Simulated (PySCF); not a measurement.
**C5H13N (N-butylmethylamine): levels of theory compared**

Aim: a comparison of 6 runs (BLYP/6-31G*, PBE/6-31G*, SVWN5/6-31G*, TPSS/6-31G*, revPBE/6-31G*, CCSD(T)/6-31G*) of C5H13N (N-butylmethylamine). Input form: a Python script.

The results are computed with PySCF 2.14.0.

**1. Starting point**

C5H13N has 19 atoms, charge 0, and is taken as a singlet. SMILES: `CCCCNC`. Geometry: relaxed at GFN2-xTB. This is one conformer, not always the lowest.

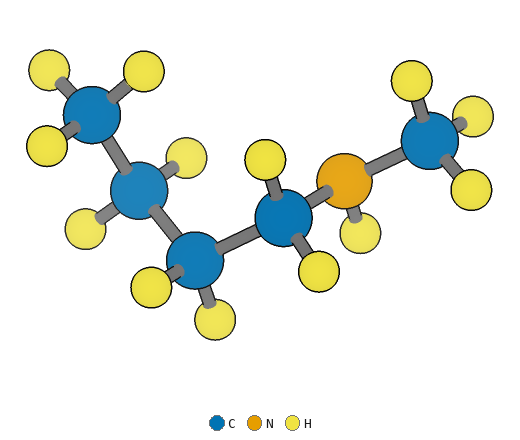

The structure, seen from a chosen angle (carbon blue, nitrogen amber, hydrogen yellow).

**2. The energy at BLYP/6-31G(d) (spherical functions) (run 1)**

The input, calc.py:

```python
from pyscf import gto, dft

mol = gto.Mole()
mol.atom = '''
C   -2.228100  -0.616530  -0.590440
C   -1.417630   0.667290  -0.719770
C   -0.010850   0.433810  -1.271050
C    0.906030  -0.287440  -0.285140
N    1.017950   0.454200   0.956370
C    1.887730  -0.183670   1.919590
H   -3.240260  -0.390790  -0.262570
H   -1.778610  -1.284460   0.138770
H   -2.284540  -1.133660  -1.546510
H   -1.332350   1.141740   0.258450
H   -1.943920   1.353280  -1.388040
H    0.435930   1.400520  -1.519330
H   -0.067170  -0.152430  -2.190830
H    0.496000  -1.271760  -0.042480
H    1.890870  -0.450550  -0.763540
H    1.357010   1.391570   0.756720
H    1.455730  -1.146480   2.195580
H    2.907920  -0.362130   1.542580
H    1.948250   0.437510   2.811650
'''
mol.max_memory = 1860
mol.verbose = 4
mol.basis = '6-31g*'
mol.build()

mf = dft.RKS(mol, xc='blyp')
mf.conv_tol = 1e-10
mf.grids.level = 5
mf.kernel()
if not mf.converged:
    mf = mf.newton().run(mf.mo_coeff, mf.mo_occ)

energy = mf.e_tot
print(f'total energy: {energy:.8f} hartree')
```

Launch:

```console
$ OMP_NUM_THREADS=1 python calc.py
```

The log of the run:

```text
PySCF version 2.14.0

[... 91 lines left out ...]
converged SCF energy = -252.92832317958
total energy: -252.92832318 hartree
```

Run time: 52 s. Hardware: 1 thread of Intel Xeon at 2.70GHz, shared host; peak memory 0.6 GiB.

**3. The energy at PBE/6-31G(d) (spherical functions) (run 2)**

The input, start.xyz:

```xyz
19

C     -2.228100    -0.616530    -0.590440
C     -1.417630     0.667290    -0.719770
C     -0.010850     0.433810    -1.271050
C      0.906030    -0.287440    -0.285140
N      1.017950     0.454200     0.956370
C      1.887730    -0.183670     1.919590
H     -3.240260    -0.390790    -0.262570
H     -1.778610    -1.284460     0.138770
H     -2.284540    -1.133660    -1.546510
H     -1.332350     1.141740     0.258450
H     -1.943920     1.353280    -1.388040
H      0.435930     1.400520    -1.519330
H     -0.067170    -0.152430    -2.190830
H      0.496000    -1.271760    -0.042480
H      1.890870    -0.450550    -0.763540
H      1.357010     1.391570     0.756720
H      1.455730    -1.146480     2.195580
H      2.907920    -0.362130     1.542580
H      1.948250     0.437510     2.811650
```

The input, calc.py:

```python
from pyscf import gto, dft

mol = gto.Mole()
mol.atom = 'start.xyz'
mol.verbose = 3
mol.charge = 0
mol.basis = '6-31g*'
mol.max_memory = 1860
mol.build()

ks = dft.RKS(mol, xc='pbe')
ks.conv_tol = 1e-10
ks.grids.level = 5
ks.kernel()
if not ks.converged:
    ks = ks.newton().run(ks.mo_coeff, ks.mo_occ)

e_tot = ks.e_tot
print('E = %.10f Eh' % e_tot)
```

Launch:

```console
$ OMP_NUM_THREADS=1 python calc.py
```

The log of the run:

```text
converged SCF energy = -252.732192669693
E = -252.7321926697 Eh
```

Wall time 45 s (1 thread of Intel Xeon at 2.70GHz, shared host); peak memory 0.6 GiB.

**4. The energy at SVWN5/6-31G(d) (spherical functions) (run 3)**

The input, job.py:

```python
from pyscf import gto, dft

mol = gto.M(
    atom='''
C       -2.228100      -0.616530      -0.590440
C       -1.417630       0.667290      -0.719770
C       -0.010850       0.433810      -1.271050
C        0.906030      -0.287440      -0.285140
N        1.017950       0.454200       0.956370
C        1.887730      -0.183670       1.919590
H       -3.240260      -0.390790      -0.262570
H       -1.778610      -1.284460       0.138770
H       -2.284540      -1.133660      -1.546510
H       -1.332350       1.141740       0.258450
H       -1.943920       1.353280      -1.388040
H        0.435930       1.400520      -1.519330
H       -0.067170      -0.152430      -2.190830
H        0.496000      -1.271760      -0.042480
H        1.890870      -0.450550      -0.763540
H        1.357010       1.391570       0.756720
H        1.455730      -1.146480       2.195580
H        2.907920      -0.362130       1.542580
H        1.948250       0.437510       2.811650
''',
    basis='6-31g*',
    max_memory=1860,
    spin=0,
    verbose=3,
    charge=0,
)

calc0 = dft.RKS(mol)
calc0.xc = 'svwn'
calc0.conv_tol = 1e-10
calc0.grids.level = 5
calc0.kernel()
if not calc0.converged:
    calc0 = calc0.newton().run(calc0.mo_coeff, calc0.mo_occ)

e_final = calc0.e_tot
print('E(%s) = %.9f' % ('SVWN5', e_final))
```

Launch:

```console
$ OMP_NUM_THREADS=1 python job.py
```

The log of the run:

```text
converged SCF energy = -250.739082170076
E(SVWN5) = -250.739082170
```

Wall time 29 s (1 thread of Intel Xeon at 2.70GHz, shared host); peak memory 0.41 GiB.

Runs 4 to 5 aren't shown in full; the table further down has their settings and results.

**5. The energy at CCSD(T)/6-31G(d) (spherical functions) (run 6)**

The input, input.py:

```python
from pyscf import gto, cc

mol = gto.Mole()
mol.atom = '''
C   -2.228100  -0.616530  -0.590440
C   -1.417630   0.667290  -0.719770
C   -0.010850   0.433810  -1.271050
C    0.906030  -0.287440  -0.285140
N    1.017950   0.454200   0.956370
C    1.887730  -0.183670   1.919590
H   -3.240260  -0.390790  -0.262570
H   -1.778610  -1.284460   0.138770
H   -2.284540  -1.133660  -1.546510
H   -1.332350   1.141740   0.258450
H   -1.943920   1.353280  -1.388040
H    0.435930   1.400520  -1.519330
H   -0.067170  -0.152430  -2.190830
H    0.496000  -1.271760  -0.042480
H    1.890870  -0.450550  -0.763540
H    1.357010   1.391570   0.756720
H    1.455730  -1.146480   2.195580
H    2.907920  -0.362130   1.542580
H    1.948250   0.437510   2.811650
'''
mol.basis = '6-31g*'
mol.spin = 0
mol.verbose = 3
mol.max_memory = 1860
mol.build()

mf = mol.RHF()
mf.conv_tol = 1e-10
mf.kernel()
if not mf.converged:
    mf = mf.newton().run(mf.mo_coeff, mf.mo_occ)

mycc = cc.CCSD(mf, frozen=6)
mycc.kernel()
e_t = mycc.ccsd_t()
energy = mycc.e_tot + e_t
print('Final energy', energy)
```

Launch:

```console
$ OMP_NUM_THREADS=1 python input.py
```

The log of the run:

```text
converged SCF energy = -251.341502046188
E(CCSD) = -252.2303186585203  E_corr = -0.8888166123322204
CCSD(T) correction = -0.0241864782450936
Final energy -252.25450513676543
```

Run time: 2.2 min. Hardware: 1 thread of Intel Xeon at 2.70GHz, shared host; peak memory 1.1 GiB.

**6. All runs side by side**

```tsv
run	level	integration grid	frozen core orbitals	energy (Eh)	dipole moment (D) of the reference	HOMO energy (eV)	LUMO energy (eV)	wall time
1	BLYP/6-31G* (spherical functions)	5	–	-252.928323	0.90	-4.44	1.66	52 s
2	PBE/6-31G* (spherical functions)	5	–	-252.732193	0.93	-4.56	1.64	45 s
3	SVWN5/6-31G* (spherical functions)	5	–	-250.739082	0.95	-4.62	1.38	29 s
4	TPSS/6-31G* (spherical functions)	5	–	-253.137230	0.94	-4.71	1.95	90 s
5	revPBE/6-31G* (spherical functions)	5	–	-253.006027	0.92	-4.54	1.77	47 s
6	CCSD(T)/6-31G* (spherical functions)	–	6	-252.254505	1.09	-9.82	6.07	2.2 min
```

**7. Outcome**

| quantity | value |
| --- | --- |
| run 6: total energy | -252.25451 Eh |
| run 6: dipole moment (Hartree–Fock density) | 1.09 D |
| run 6: HOMO energy (Hartree–Fock orbitals) | -9.82 eV |
| run 6: LUMO energy (Hartree–Fock orbitals) | 6.07 eV |
| run 6: HOMO–LUMO gap (Hartree–Fock orbitals) | 15.89 eV |
| run 6: correlation energy (6 core orbitals frozen) | -913.0 mEh |
| run 6: (T) correction | -24.19 mEh |
| run 6: T1 diagnostic | 0.008 |

Over runs 1, 2, 3, 4, 5 the dipole moment (its size) runs from 0.90 D (BLYP/6-31G*) to 0.95 D (SVWN5/6-31G*). Over runs 1, 2, 3, 4, 5 the HOMO–LUMO gap runs from 6.00 eV (SVWN5/6-31G*) to 6.66 eV (TPSS/6-31G*). Totals of different functionals can't be ranked against each other. All runs together took 6.5 min, the longest 2.2 min.
